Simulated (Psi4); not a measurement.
## Single-point calculation of AlH$_{3}$Cl (charge −1)

AlH$_{3}$Cl, charge −1, computed with MP2-F12/cc-pVDZ-F12, RHF (Psi4 1.11).

The geometry was optimised with PBE0/6-31+G*.

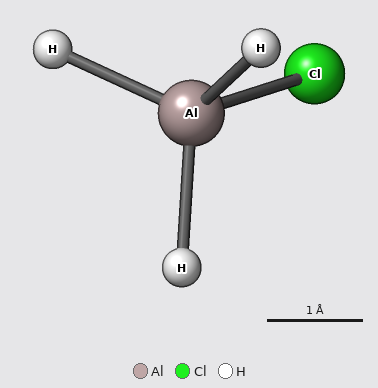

Figure 1. The structure (ball-and-stick view, seen at a tilt). Sticks mark near contacts.

The input (alclh3.in):
```
memory 1600 MB

molecule m {
  -1 1
  Al     0.176314     0.000178    -0.134273
  Cl    -1.620892    -0.002579     1.229090
  H      0.295624     1.502320    -0.766813
  H     -0.096323    -1.124028    -1.288643
  H      1.474820    -0.376014     0.783943
  symmetry c1
}

set basis cc-pVDZ-F12
set freeze_core true

E, wfn = energy('mp2-f12', return_wfn=True)
print_variables()
```

Run as:
```bash
psi4 alclh3.in alclh3.out -n 1
```

The program's output:
```
Psi4 1.11 release

    SCF Algorithm Type (re)set to DF.

   => Loading Basis Set <=

    Name: CC-PVDZ-F12
    Role: ORBITAL
    Keyword: BASIS

         ---------------------------------------------------------
                                   SCF
                              RHF Reference
                        1 Threads,   1525 MiB Core
         ---------------------------------------------------------

  ==> Geometry <==

    Molecular point group: c1
    Full point group: C1

    Geometry (in Angstrom), charge = -1, multiplicity = 1:

       Center              X                  Y                   Z               Mass
    ------------   -----------------  -----------------  -----------------  -----------------
         AL           0.949490853715     0.001456762316    -0.720285724082    26.981538530000
         CL          -0.847715146285    -0.001300237684     0.643077275918    34.968852682000
         H            1.068800853715     1.503598762316    -1.352825724082     1.007825032230
         H            0.676853853715    -1.122749237684    -1.874655724082     1.007825032230
         H            2.247996853715    -0.374735237684     0.197930275918     1.007825032230

  Running in c1 symmetry.

  Rotational constants: A =      2.28396  B =      0.18721  C =      0.18721 [cm^-1]
  Rotational constants: A =  68471.28746  B =   5612.47756  C =   5612.47151 [MHz]
  Nuclear repulsion =   73.626160721371235

  Charge       = -1
  Multiplicity = 1
  Electrons    = 34
  Nalpha       = 17
  Nbeta        = 17

  ==> Algorithm <==

  SCF Algorithm Type is DF.
  DIIS enabled.
  MOM disabled.
  Fractional occupation disabled.
  Guess Type is SAD.
  Energy threshold   = 1.00e-08
  Density threshold  = 1.00e-08
  Integral threshold = 1.00e-12

  ==> Primary Basis <==

  Basis Set: CC-PVDZ-F12
    Blend: CC-PVDZ-F12
    Number of shells: 45
    Number of basis functions: 105
    Number of Cartesian functions: 111
    Spherical Harmonics?: true
    Max angular momentum: 2

   => Loading Basis Set <=

    Name: (CC-PVDZ-F12 AUX)
    Role: RIFIT
    Keyword: DF_BASIS_F12

  ==> Integral Setup <==

  DFHelper Memory: AOs need 0.045 GiB; user supplied 1.118 GiB.
  SCF_SUBTYPE=INCORE selected. In-core MEM_DF algorithm will be used.
  Using in-core AOs.

  ==> MemDFJK: Density-Fitted J/K Matrices <==

    J tasked:                   Yes
    K tasked:                   Yes
    wK tasked:                   No
    Memory [MiB]:              1144
    Algorithm:                 Core
    Schwarz Cutoff:           1E-12
    Mask sparsity (%):       2.1224
    Fitting Condition:        1E-10

   => Auxiliary Basis Set <=

  Basis Set: (CC-PVDZ-F12 AUX)
    Blend: DEF2-QZVPP-RI
    Number of shells: 130
    Number of basis functions: 502
    Number of Cartesian functions: 657
    Spherical Harmonics?: true
    Max angular momentum: 5

  Minimum eigenvalue in the overlap matrix is 2.4556167531E-03.
  Reciprocal condition number of the overlap matrix is 4.0059407099E-04.
    Using symmetric orthogonalization.

  ==> Pre-Iterations <==

  SCF Guess: Superposition of Atomic Densities via on-the-fly atomic UHF (no occupation information).

   -------------------------
    Irrep   Nso     Nmo
   -------------------------
     A        105     105
   -------------------------
    Total     105     105
   -------------------------

  ==> Iterations <==

                           Total Energy        Delta E     RMS |[F,P]|

   @DF-RHF iter SAD:  -702.47080348536372   -7.02471e+02   0.00000e+00
   @DF-RHF iter   1:  -703.26361253817811   -7.92809e-01   2.32301e-03 ADIIS/DIIS
   @DF-RHF iter   2:  -703.29271758513380   -2.91050e-02   8.68604e-04 ADIIS/DIIS
   @DF-RHF iter   3:  -703.29546430249195   -2.74672e-03   1.22671e-04 ADIIS/DIIS
   @DF-RHF iter   4:  -703.29570100490048   -2.36702e-04   3.09177e-05 DIIS
   @DF-RHF iter   5:  -703.29572022855064   -1.92237e-05   6.58817e-06 DIIS
   @DF-RHF iter   6:  -703.29572090388058   -6.75330e-07   2.06713e-06 DIIS
   @DF-RHF iter   7:  -703.29572096168965   -5.78091e-08   5.11199e-07 DIIS
   @DF-RHF iter   8:  -703.29572096593643   -4.24677e-09   1.33931e-07 DIIS
   @DF-RHF iter   9:  -703.29572096622280   -2.86377e-10   3.15235e-08 DIIS
   @DF-RHF iter  10:  -703.29572096623872   -1.59162e-11   4.99548e-09 DIIS
  Energy and wave function converged.

  ==> Post-Iterations <==

    Orbital Energies [Eh]
    ---------------------

    Doubly Occupied:

       1A   -104.609632     2A    -58.266755     3A    -10.335715
       4A     -7.802469     5A     -7.801218     6A     -7.801218
       7A     -4.677977     8A     -2.993378     9A     -2.992036
      10A     -2.992036    11A     -0.860322    12A     -0.382451
      13A     -0.275517    14A     -0.270318    15A     -0.270317
      16A     -0.211774    17A     -0.211772

    Virtual:

      18A      0.137850    19A      0.141247    20A      0.141247
      21A      0.175464    22A      0.245708    23A      0.272016
      24A      0.272017    25A      0.297405    26A      0.326015
      27A      0.326017    28A      0.387556    29A      0.433641
      30A      0.480803    31A      0.480804    32A      0.519375
      33A      0.519377    34A      0.521888    35A      0.567840
      36A      0.584362    37A      0.584364    38A      0.627717
      39A      0.756103    40A      0.756105    41A      0.775032
      42A      0.789881    43A      0.789881    44A      0.847195
      45A      0.852521    46A      0.857296    47A      0.857298
      48A      0.936464    49A      0.936471    50A      0.999183
      51A      1.014063    52A      1.014071    53A      1.079271
      54A      1.206490    55A      1.206494    56A      1.240315
      57A      1.240332    58A      1.292421    59A      1.314241
      60A      1.314244    61A      1.396944    62A      1.443710
      63A      1.443713    64A      1.496325    65A      1.614776
      66A      1.630290    67A      1.630292    68A      2.196200
      69A      2.196201    70A      2.305771    71A      2.305776
      72A      2.389165    73A      2.405758    74A      2.405758
      75A      2.477710    76A      2.600512    77A      3.202953
      78A      3.210432    79A      3.210455    80A      3.310170
      81A      3.362233    82A      3.362235    83A      3.394550
      84A      3.426028    85A      3.426034    86A      3.570883
      87A      3.572469    88A      3.572472    89A      4.653999
      90A      4.654001    91A      4.831300    92A      4.879873
      93A      4.879878    94A      5.708261    95A     10.887068
      96A     10.887068    97A     10.938040    98A     10.938043
      99A     11.015282   100A     17.968875   101A     17.980321
     102A     17.980324   103A     20.017433   104A     20.017433
     105A     20.028876

    Final Occupation by Irrep:
              A
    DOCC [    17 ]
    NA   [    17 ]
    NB   [    17 ]

  @DF-RHF Final Energy:  -703.29572096623872

   => Energetics <=

    Nuclear Repulsion Energy =             73.6261607213712352
    One-Electron Energy =               -1128.3339557427264026
    Two-Electron Energy =                 351.4120740551165341
    Total Energy =                       -703.2957209662386049

Computation Completed

Properties will be evaluated at   0.000000,   0.000000,   0.000000 [a0]

Properties computed using the SCF density matrix

 Multipole Moments:

 ------------------------------------------------------------------------------------
     Multipole            Electronic (a.u.)      Nuclear  (a.u.)        Total (a.u.)
 ------------------------------------------------------------------------------------

 L = 1.  Multiply by 2.5417464519 to convert [e a0] to [Debye]
 Dipole X            :         -4.4321258            3.6393766           -0.7927492
 Dipole Y            :         -0.0067820            0.0055712           -0.0012108
 Dipole Z            :          3.3621462           -2.7607990            0.6013473
 Magnitude           :                                                    0.9950233

 ------------------------------------------------------------------------------------

	total time  =          1 seconds =       0.02 minutes

  //>>>>>>>>>>>>>>>>>>>>>>>>>>>>>>>>>>>//
  //               DFMP2               //
  //<<<<<<<<<<<<<<<<<<<<<<<<<<<<<<<<<<<//

   => Loading Basis Set <=

    Name: (CC-PVDZ-F12 AUX)
    Role: RIFIT
    Keyword: DF_BASIS_F12

	 --------------------------------------------------------
	                          DF-MP2
	      2nd-Order Density-Fitted Moller-Plesset Theory
	              RMP2 Wavefunction,   1 Threads

	 --------------------------------------------------------

   => Auxiliary Basis Set <=

  Basis Set: (CC-PVDZ-F12 AUX)
    Blend: DEF2-QZVPP-RI
    Number of shells: 130
    Number of basis functions: 502
    Number of Cartesian functions: 657
    Spherical Harmonics?: true
    Max angular momentum: 5

	 --------------------------------------------------------
	                 NBF =   105, NAUX =   502
	 --------------------------------------------------------
	   CLASS    FOCC     OCC    AOCC    AVIR     VIR    FVIR
	   PAIRS      10      17       7      88      88       0
	 --------------------------------------------------------

	-----------------------------------------------------------
	 ==================> DF-MP2 Energies <====================
	-----------------------------------------------------------
	 Reference Energy          =    -703.2957209662387186 [Eh]
	 Singles Energy            =      -0.0000000000000000 [Eh]
	 Same-Spin Energy          =      -0.0544659618265209 [Eh]
	 Opposite-Spin Energy      =      -0.2117631101896619 [Eh]
	 Correlation Energy        =      -0.2662290720161827 [Eh]
	 Total Energy              =    -703.5619500382548495 [Eh]
	-----------------------------------------------------------
	 ================> DF-SCS-MP2 Energies <==================
	-----------------------------------------------------------
	 SCS Same-Spin Scale       =       0.3333333333333333 [-]
	 SCS Opposite-Spin Scale   =       1.2000000000000000 [-]
	 SCS Same-Spin Energy      =      -0.0181553206088403 [Eh]
	 SCS Opposite-Spin Energy  =      -0.2541157322275943 [Eh]
	 SCS Correlation Energy    =      -0.2722710528364345 [Eh]
	 SCS Total Energy          =    -703.5679920190751773 [Eh]
	-----------------------------------------------------------

	total time  =          1 seconds =       0.02 minutes

  //>>>>>>>>>>>>>>>>>>>>>>>>>>>>>>>>>>>//
  //              MP2-F12              //
  //<<<<<<<<<<<<<<<<<<<<<<<<<<<<<<<<<<<//

 -----------------------------------------------------------
                      DF-MP2-F12/3C(FIX)
             Density-Fitted Explicitly Correlated
               2nd Order Moeller-Plesset Theory
                RMP2 Wavefunction,  1 Threads

 -----------------------------------------------------------

 Using DF INCORE algorithm

 ===> Forming the OBS and CABS <===

  Orbital Basis Set (OBS)
  Basis Set: CC-PVDZ-F12
    Blend: CC-PVDZ-F12
    Number of shells: 45
    Number of basis functions: 105
    Number of Cartesian functions: 111
    Spherical Harmonics?: true
    Max angular momentum: 2

  Complementary Auxiliary Basis Set (CABS)
    Orthogonalizing basis for space RIBS.
    0 linear dependencies will be 'removed'.
    Projecting out 'ALL' from 'RIBS' to obtain space 'CABS'
    0 linear dependencies will be 'removed'.
        Orbital space before projecting out:    (n = 1): 303
        Orbital space after projecting out:     (n = 1): 198

  Basis Set: CABS
    Blend: CC-PVDZ-F12 + CC-PVDZ-F12-OPTRI
    Number of shells: 101
    Number of basis functions: 303
    Number of Cartesian functions: 353
    Spherical Harmonics?: true
    Max angular momentum: 4

  Auxiliary Basis Set
  Basis Set: (CC-PVDZ-F12 AUX)
    Blend: DEF2-QZVPP-RI
    Number of shells: 130
    Number of basis functions: 502
    Number of Cartesian functions: 657
    Spherical Harmonics?: true
    Max angular momentum: 5

  Frozen Core Orbitals:  10

  ----------------------------------------
      NOCC   NOBS   NCABS    NRI   NAUX
  ----------------------------------------
        17    105     198    303    502
  ----------------------------------------

 ===> Forming the Integrals <===
 No screening will be used to compute integrals
   Fock Matrix
   One-Electron Integrals
     Forming J
     Forming K

 ===> Forming the F12 Intermediate Tensors <===
   [J_AB]^(-1)
   V Intermediate
   X Intermediate
   C Intermediate
   B Intermediate

 ===> Computing F12/3C(FIX) Energy Correction <===

  i   j  |     E_F12(Singlet)     E_F12(Triplet)            E_F12
 ----------------------------------------------------------------------
 11  11  |    -0.002845496340     0.000000000000      -0.002845496340
 11  12  |    -0.002505294029    -0.000354485111      -0.002859779140
 11  13  |    -0.005897766360    -0.000748667056      -0.006646433416
 11  14  |    -0.006478155976    -0.001065332319      -0.007543488294
 11  15  |    -0.006478326675    -0.001065358431      -0.007543685106
 11  16  |    -0.001646887513    -0.000290492439      -0.001937379953
 11  17  |    -0.001646758124    -0.000290471709      -0.001937229834
 12  12  |    -0.001366906029     0.000000000000      -0.001366906029
 12  13  |    -0.003225839762    -0.000162444466      -0.003388284228
 12  14  |    -0.001517470330    -0.000564203359      -0.002081673689
 12  15  |    -0.001517432157    -0.000564214828      -0.002081646986
 12  16  |    -0.002183350728    -0.000282077446      -0.002465428174
 12  17  |    -0.002183340354    -0.000282071081      -0.002465411436
 13  13  |    -0.002805081588     0.000000000000      -0.002805081588
 13  14  |    -0.002308453571    -0.001165763916      -0.003474217487
 13  15  |    -0.002308505660    -0.001165788155      -0.003474293815
 13  16  |    -0.001579132611    -0.000369267638      -0.001948400249
 13  17  |    -0.001579121198    -0.000369249658      -0.001948370856
 14  14  |    -0.003613495079     0.000000000000      -0.003613495079
 14  15  |    -0.002548233908    -0.001325818814      -0.003874052722
 14  16  |    -0.002216346728    -0.000140769148      -0.002357115876
 14  17  |    -0.001245808339    -0.000319903085      -0.001565711425
 15  15  |    -0.003613648740     0.000000000000      -0.003613648740
 15  16  |    -0.001245813941    -0.000319934662      -0.001565748604
 15  17  |    -0.002216162413    -0.000140771501      -0.002356933914
 16  16  |    -0.002069050619     0.000000000000      -0.002069050619
 16  17  |    -0.001444016319    -0.000227816938      -0.001671833258
 17  17  |    -0.002069086336     0.000000000000      -0.002069086336

 ===> DF-MP2-F12/3C(FIX) Energies <===

     RHF Reference Energy:              -703.295720966239
     CABS Singles Correction:            -0.004057586276
     CABS-corrected Reference Energy:   -703.299778552515
     MP2 Correlation Energy:             -0.266229072016
     F12/3C(FIX) Correction Energy:      -0.083569883194
     MP2-F12/3C(FIX) Correlation Energy: -0.349798955210
  Total DF-MP2-F12/3C(FIX) Energy:      -703.649577507725

	total time  =         23 seconds =       0.38 minutes

  Variable Map:
  ----------------------------------------------------------------------------
  "CURRENT CORRELATION ENERGY"               =>      -0.349798955210
  "CURRENT ENERGY"                           =>    -703.649577507725
  "CURRENT REFERENCE ENERGY"                 =>    -703.299778552515
  "CUSTOM SCS-MP2 CORRELATION ENERGY"        =>      -0.272271052836
  "CUSTOM SCS-MP2 TOTAL ENERGY"              =>    -703.567992019075
  "DD SOLVATION ENERGY"                      =>       0.000000000000
  "F12 CABS CORRECTION ENERGY"               =>      -0.004057586276
  "HF KINETIC ENERGY"                        =>     703.301752275444
  "HF POTENTIAL ENERGY"                      =>   -1406.597473241682
  "HF TOTAL ENERGY"                          =>    -703.295720966239
  "HF VIRIAL RATIO"                          =>       1.999991424294
  "HF-CABS TOTAL ENERGY"                     =>    -703.299778552515
  "MP2 CORRELATION ENERGY"                   =>      -0.266229072016
  "MP2 DOUBLES ENERGY"                       =>      -0.266229072016
  "MP2 OPPOSITE-SPIN CORRELATION ENERGY"     =>      -0.211763110190
  "MP2 SAME-SPIN CORRELATION ENERGY"         =>      -0.054465961827
  "MP2 SINGLES ENERGY"                       =>      -0.000000000000
  "MP2 TOTAL ENERGY"                         =>    -703.561950038255
  "MP2-F12 CORRECTION ENERGY"                =>      -0.083569883194
  "MP2-F12 CORRELATION ENERGY"               =>      -0.349798955210
  "MP2-F12 DOUBLES ENERGY"                   =>      -0.349798955210
  "MP2-F12 OPPOSITE-SPIN CORRELATION ENERGY" =>      -0.284118091620
  "MP2-F12 SAME-SPIN CORRELATION ENERGY"     =>      -0.065680863590
  "MP2-F12 SINGLES ENERGY"                   =>       0.000000000000
  "MP2-F12 TOTAL ENERGY"                     =>    -703.649577507725
  "NUCLEAR REPULSION ENERGY"                 =>      73.626160721371
  "ONE-ELECTRON ENERGY"                      =>   -1128.333955742726
  "PCM POLARIZATION ENERGY"                  =>       0.000000000000
  "PE ENERGY"                                =>       0.000000000000
  "SCF ITERATION ENERGY"                     =>    -703.295720966239
  "SCF ITERATIONS"                           =>      10.000000000000
  "SCF TOTAL ENERGY"                         =>    -703.295720966239
  "SCS-MP2 CORRELATION ENERGY"               =>      -0.272271052836
  "SCS-MP2 TOTAL ENERGY"                     =>    -703.567992019075
  "TWO-ELECTRON ENERGY"                      =>     351.412074055117

  Array Variable Map:
  ----------------------------------------------------------------------------
  "CURRENT DIPOLE"                           =>      -0.792749211289 ... 0.601347271004 1 by 3
  "SCF DIPOLE"                               =>      -0.792749211289 ... 0.601347271004 1 by 3
  "SCF TOTAL ENERGIES"                       =>    -702.470803485364 ... -703.295720966239 1 by 11

    Psi4 run time: 0:00:25.80
```

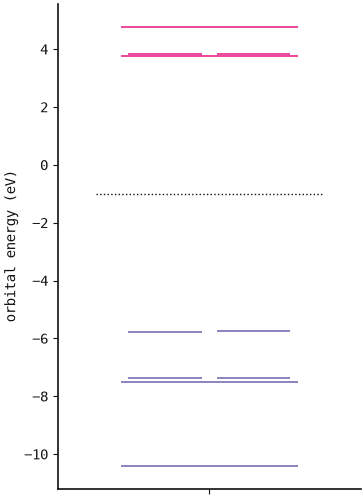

Figure 2. Orbital energies near the frontier (SCF reference); the dotted line parts filled from empty levels, and levels within 0.02 eV of each other stand side by side. Highest filled −5.76 eV, lowest empty 3.75 eV, 9.51 eV apart.

Summary:

```tsv
quantity	value
outcome	converged
total energy	−703.649578 hartree
SCF energy	−703.295721 hartree
MP2 energy	−703.561950 hartree
correlation energy	−0.349799 hartree
basis functions	105
HOMO of the SCF reference	−5.76 eV
LUMO of the SCF reference	3.75 eV
hardware	1 thread of Intel Xeon (Granite Rapids), 192 GiB of memory available, shared host
wall time	27 s
peak memory	1.6 GiB
```
